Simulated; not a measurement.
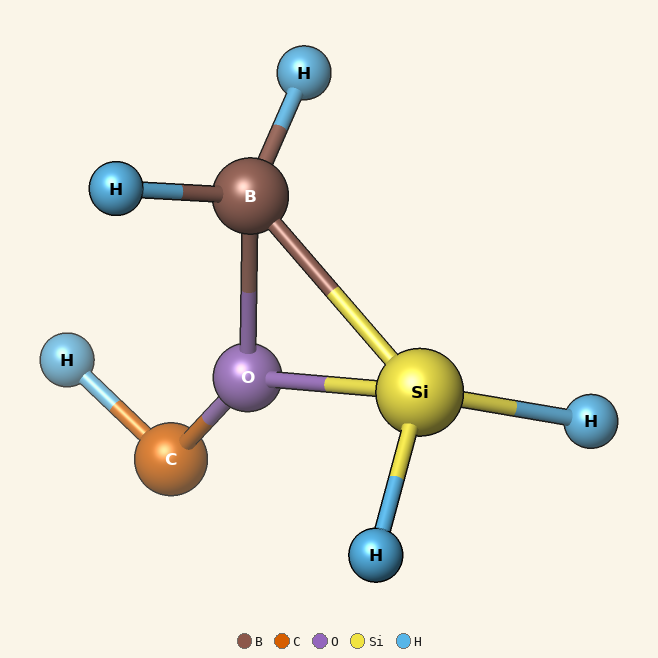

Atoms fade into the background with distance from the viewer. Computed geometry: PBE-D4/def2-SVP optimisation. No frequency run is at hand to confirm it as a minimum.

Q: List the symmetry elements and name the point group.

A: It has 1 mirror plane, so the point group is Cs. The group has 2 operations. The geometry is achiral, and symmetry allows a dipole moment.

Timing: a run of the calculation behind this (9 atoms in its input) took 36 s on 2 threads of AMD EPYC 7R43. The host was shared with other jobs. The program was a development build.
